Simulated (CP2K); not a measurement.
**GFN2-xTB run of SiCNCl2F (SMILES N#C[Si](F)(Cl)Cl)**

Aim: the vertical ionisation energy of SiCNCl2F at GFN2-xTB, from 2 runs. 

The calculation is run with CP2K 2026.2.

10 further runs of the same task are left out: 5 that didn't finish, 5 set aside as unsound or not needed. Runs told in other sessions of the task aren't counted.

## 1. The system as given

SiCNCl2F: 6 atoms, total charge 0, spin state singlet. As SMILES, `N#C[Si](F)(Cl)Cl`. The coordinates come from a PBE0-D4/def2-TZVP relaxation.

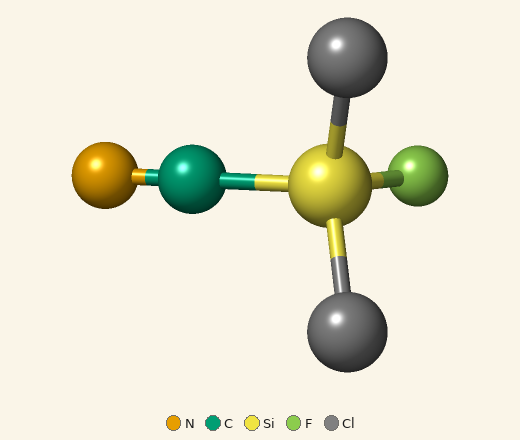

Viewed from a chosen angle; nitrogen amber, carbon teal, silicon yellow, fluorine green, chlorine grey.

## 2. A single-point energy at GFN2-xTB

File qs.inp:

```
&GLOBAL
  PROJECT_NAME qs
  RUN_TYPE ENERGY
  PRINT_LEVEL MEDIUM
&END
&FORCE_EVAL
  METHOD Quickstep
  &DFT
    &QS
      METHOD XTB
      EPS_DEFAULT 1.0E-10
      &XTB
        GFN_TYPE TBLITE
        &TBLITE
          METHOD GFN2
        &END
        CHECK_ATOMIC_CHARGES F
      &END
    &END
    # cluster boundary conditions
    &POISSON
      PERIODIC NONE
      POISSON_SOLVER ANALYTIC
    &END
    # SCF settings
    &SCF
      SCF_GUESS ATOMIC
      EPS_SCF 1.0E-06
      MAX_SCF 150
      ADDED_MOS 2
      &DIAGONALIZATION
        ALGORITHM STANDARD
      &END
      &MIXING
        METHOD DIRECT_P_MIXING
        ALPHA 0.4
      &END
      &SMEAR ON
        METHOD FERMI_DIRAC
        ELECTRONIC_TEMPERATURE [K] 300
      &END
    &END
    # extra output
    &PRINT
      &MOMENTS
        PERIODIC F
        REFERENCE COM
        MAX_MOMENT 1
      &END
      &MO ON
        ENERGIES T
        OCCUPATION_NUMBERS T
        NDIGITS 6
        &EACH
          QS_SCF 0
        &END
        ADD_LAST NUMERIC
      &END
      &HIRSHFELD OFF
      &END
    &END
  &END
  &SUBSYS
    &CELL
      ABC 13.2 12.8 12.9
      PERIODIC NONE
    &END
    &COORD
      N      1.752600    -1.361000     1.114200
      C      0.923100    -0.763300     0.585900
      Si    -0.381900     0.210300    -0.249400
      F     -1.471500    -0.801900    -0.758800
      Cl     0.422900     1.177100    -1.812500
      Cl    -1.203100     1.474700     1.074300
    &END
    &TOPOLOGY
      &CENTER_COORDINATES
      &END
    &END
  &END
&END
```

The run is started by

```sh
$ OMP_NUM_THREADS=1 cp2k.psmp qs.inp > qs.out
```

Standard output:

```text
CP2K| version string:                                       CP2K version 2026.2
 CP2K| Input file name                                                    qs.inp

 GLOBAL| Basis set file name                                           BASIS_SET
 GLOBAL| Potential file name                                           POTENTIAL
 GLOBAL| Coordinate file name                                      __STD_INPUT__
 GLOBAL| Method name                                                        CP2K
 GLOBAL| Project name                                                         qs
 GLOBAL| Run type                                                         ENERGY
 GLOBAL| FFT library                                                       FFTW3
 GLOBAL| Diagonalization library                                       ScaLAPACK
 GLOBAL| Global print level                                               MEDIUM
 GLOBAL| Total number of message passing processes                             1
 GLOBAL| Number of threads for this process                                    1
 GLOBAL| CPU model name                                            AMD EPYC 7R32

 CELL| Volume [angstrom^3]:                                          2179.584000
 CELL| Vector a [angstrom]:      13.200     0.000     0.000   |a| =    13.200000
 CELL| Vector b [angstrom]:       0.000    12.800     0.000   |b| =    12.800000
 CELL| Vector c [angstrom]:       0.000     0.000    12.900   |c| =    12.900000
 CELL| Angle (b,c), alpha [degree]:                                    90.000000
 CELL| Angle (a,c), beta  [degree]:                                    90.000000
 CELL| Angle (a,b), gamma [degree]:                                    90.000000
 CELL| Numerically orthorhombic:                                             YES
 CELL| Periodicity                                                          NONE

 GENERATE|  Preliminary Number of Bonds generated:                             0
 GENERATE|  Achieved consistency in connectivity generation.

                  #####   #####        #     #   #     #       #
                 #     # #     #      #    ##### #     #   # #####  ####
                 #     # #           #       #   ###   #       #   #    #
                 #     #  #####     #        #   #  #  #   #   #   ######
                 #   # #       #   #         #   #   # #   #   #   #
                 #    #  #     #  #          #   #  #  # # #   #    #   #
                  #### #  #####  #           #   ###   ##  #   #     ###

                                   GFN2-xTB
                                 Version 0.0

 xTB| Parameter file                                             xTB1_parameters
 xTB| Basis expansion STO-NG                                                   6
 xTB| Basis expansion STO-NG for Hydrogen                                      4
 xTB| Repulsive pair potential accuracy                               0.1000E-09
 xTB| Repulsive enhancement factor                                      0.000000
 xTB| Halogen interaction potential                                            T
 xTB| Halogen interaction potential cutoff radius                         20.000
 xTB| Nonbonded interactions                                                   F
 xTB| vdW potential type:                                              DFTD3(BJ)
 xTB| D3 Dispersion: Parameter                                         dftd3.dat
 xTB| Huckel constants ks kp kd                        1.850     2.250     2.000
 xTB| Huckel constants ksp k2sh                                  2.080     2.850
 xTB| Mataga-Nishimoto exponent                                            2.000
 xTB| Repulsion potential exponent                                         1.500
 xTB| Coordination number scaling kcn(s) kcn(p) kc     0.006    -0.003    -0.005
 xTB| Electronegativity scaling                                           -0.007
 xTB| Halogen potential scaling kxr kx2                          1.300     0.440
 xTB| SCC mixer:                                                       AUTO
 xTB| tblite accuracy:                                                 1.000E+00
 xTB| tblite SCC mixer damping:                                            0.400
 xTB| tblite SCC mixer iterations:                                           250
 xTB| tblite SCC mixer memory:                                               250
 xTB| tblite SCC mixer solver:                                         GVD
 xTB| tblite SCC mixer omega0:                                         1.000E-02
 xTB| tblite SCC mixer min weight:                                     1.000E+00
 xTB| tblite SCC mixer max weight:                                     1.000E+05
 xTB| tblite SCC mixer weight factor:                                  1.000E-02

 ATOMIC KIND INFORMATION

  1. Atomic kind: N                                     Number of atoms:       1

     Orbital Basis Set                                                 N _STO-4G

       Number of orbital shell sets:                                           2
       Number of orbital shells:                                               2
       Number of primitive Cartesian functions:                                8
       Number of Cartesian basis functions:                                    4
       Number of spherical basis functions:                                    4
       Norm type:                                                              3

     AE Potential information for                                       Nitrogen
       Gaussian exponent of the core charge distribution:               3.555556
       Electronic configuration (s p d ...):                       2   3   0   0

[... 121 lines left out ...]
 Extrapolation method: initial_guess

 Number of electrons:                                                         34
 Number of occupied orbitals:                                                 17
 Number of molecular orbitals:                                                39

 Number of orbital functions:                                                 39
 Number of independent orbital functions:                                     39

 SCF WAVEFUNCTION OPTIMIZATION

  Step     Update method      Time    Convergence         Total energy    Change
  ------------------------------------------------------------------------------
     1 TBLite/Diag 0.40E+00    0.0     1.52389779       -10.9866352302 -1.10E+01
     2 TBLite/Diag 0.40E+00    0.0     1.62860682       -16.6716951800 -5.69E+00
     3 TBLite/Diag 0.40E+00    0.0     0.48853902       -19.8800736519 -3.21E+00
     4 TBLite/Diag 0.40E+00    0.0     0.21644861       -20.4710005086 -5.91E-01
     5 TBLite/Diag 0.40E+00    0.0     0.06299833       -20.5307559882 -5.98E-02
     6 TBLite/Diag 0.40E+00    0.0     0.13541092       -20.6624300291 -1.32E-01
     7 TBLite/Diag 0.40E+00    0.0     0.02566723       -20.6780436312 -1.56E-02
     8 TBLite/Diag 0.40E+00    0.0     0.02045984       -20.6891905666 -1.11E-02
     9 TBLite/Diag 0.40E+00    0.0     0.01481470       -20.6949534745 -5.76E-03
    10 TBLite/Diag 0.40E+00    0.0     0.02948394       -20.7038468615 -8.89E-03
    11 TBLite/Diag 0.40E+00    0.0     0.01925885       -20.7060637889 -2.22E-03
    12 TBLite/Diag 0.40E+00    0.0     0.00150023       -20.7060899295 -2.61E-05
    13 TBLite/Diag 0.40E+00    0.0     0.00286831       -20.7060917396 -1.81E-06
    14 TBLite/Diag 0.40E+00    0.0     0.00032432       -20.7060944231 -2.68E-06
    15 TBLite/Diag 0.40E+00    0.0     0.00059708       -20.7060974864 -3.06E-06
    16 TBLite/Diag 0.40E+00    0.0     0.00045251       -20.7060975432 -5.68E-08
    17 TBLite/Diag 0.40E+00    0.0     0.00024342       -20.7060977509 -2.08E-07
    18 TBLite/Diag 0.40E+00    0.0     0.00002525       -20.7060977450  5.97E-09
    19 TBLite/Diag 0.40E+00    0.0     0.00005241       -20.7060977568 -1.19E-08
    20 TBLite/Diag 0.40E+00    0.0     0.00000389       -20.7060977567  1.14E-10
    21 TBLite/Diag 0.40E+00    0.0     0.00000398       -20.7060977568 -1.24E-10
    22 TBLite/Diag 0.40E+00    0.0     0.00000145       -20.7060977568 -5.50E-12
    23 TBLite/Diag 0.40E+00    0.0     0.00000065       -20.7060977568 -1.03E-13

  *** SCF run converged in    23 steps ***

  Core Hamiltonian energy:                                    -20.90261897077168
  Repulsive potential energy:                                   0.14839379644670
  Electrostatic energy:                                         0.05400940411117
  Self-consistent dispersion energy:                           -0.00588625045637
  Non-self consistent dispersion energy:                        0.00000426383979
  Correction for halogen bonding:                               0.00000000000000
  Electronic entropic energy:                                  -0.00000000000000
  Fermi energy:                                                -0.32197268648127

  Total energy:                                               -20.70609775683039
  Total energy (extrapolated to T->0):                        -20.70609775683039

 MULLIKEN POPULATION ANALYSIS

  # Atom   Element   Kind        Atomic population                    Net charge
       1     N          1                 5.143956                     -0.143956
       2     C          2                 3.960443                      0.039557
       3     Si         3                 3.400607                      0.599393
       4     F          4                 7.201659                     -0.201659
       5     Cl         5                 7.146703                     -0.146703
       6     Cl         5                 7.146631                     -0.146631
 # Total charge                          34.000000                     -0.000000

 TB_DIPOLE| Dipole type                                             non-periodic
 TB_DIPOLE| Ref. Point [Bohr]      11.80363813      12.72764247      12.52114535
 TB_DIPOLE| Moment [a.u.]          -0.06345319       0.12202486      -0.04783904
 TB_DIPOLE| Moment [Debye]         -0.16128190       0.31015622      -0.12159471
 TB_DIPOLE| Derivative [a.u.]       0.00000000       0.00000000       0.00000000

 MO| EIGENVALUES AND OCCUPATION NUMBERS
 MO|
 MO|  Index      Eigenvalue [a.u.]        Eigenvalue [eV]             Occupation
 MO|      1              -1.097880             -29.874837               2.000000
 MO|      2              -1.078914             -29.358731               2.000000
 MO|      3              -0.898397             -24.446618               2.000000
[... 35 lines of this table left out ...]
 MO|     39               1.028194              27.978571               0.000000
 MO| Sum:                                                              34.000000
 MO| E(Fermi):           -0.321973 a.u.         -8.761322 eV
 MO| Band gap:            0.160983 a.u.          4.380582 eV

 ENERGY| Total FORCE_EVAL ( QS ) energy [hartree]            -20.706097756830388

 MEMORY| Estimated peak process memory [MiB]                                 189

 -------------------------------------------------------------------------------
 ----                             MULTIGRID INFO                            ----
 -------------------------------------------------------------------------------
 total grid count     :          2162              cutoff [a.u.]            1.00

 -------------------------------------------------------------------------------
 -                                                                             -
 -                                T I M I N G                                  -
 -                                                                             -
 -------------------------------------------------------------------------------
 SUBROUTINE                       CALLS  ASD         SELF TIME        TOTAL TIME
                                MAXIMUM       AVERAGE  MAXIMUM  AVERAGE  MAXIMUM
 CP2K                                 1  1.0    0.004    0.004    0.063    0.063
 qs_energies                          1  2.0    0.000    0.000    0.053    0.053
 scf_env_do_scf                       1  3.0    0.000    0.000    0.048    0.048
 scf_env_do_scf_inner_loop           23  4.0    0.003    0.003    0.048    0.048
 qs_scf_new_mos                      23  5.0    0.000    0.000    0.037    0.037
 calculate_dm_sparse                 24  6.0    0.000    0.000    0.018    0.018
 cp_dbcsr_plus_fm_fm_t               24  7.0    0.000    0.000    0.017    0.017
 dbcsr_multiply_generic              24  8.0    0.001    0.001    0.013    0.013
 eigensolver                         24  6.0    0.001    0.001    0.009    0.009
 copy_dbcsr_to_fm                    47  6.4    0.000    0.000    0.008    0.008
 make_m2s                            48  9.0    0.000    0.000    0.007    0.007
 dbcsr_complete_redistribute         95  8.2    0.003    0.003    0.007    0.007
 cp_fm_syevd                         24  7.0    0.000    0.000    0.007    0.007
 qs_diis_b_step                      22  6.0    0.000    0.000    0.006    0.006
 qs_ks_update_qs_env                 23  5.0    0.000    0.000    0.005    0.005
 -------------------------------------------------------------------------------

 -------------------------------------------------------------------------------
```

Run time: 1 s. Hardware: 1 thread of AMD EPYC 7R32 (Zen 2), shared host; peak memory 0.19 GiB.

(Continued in part 2 of 2.)
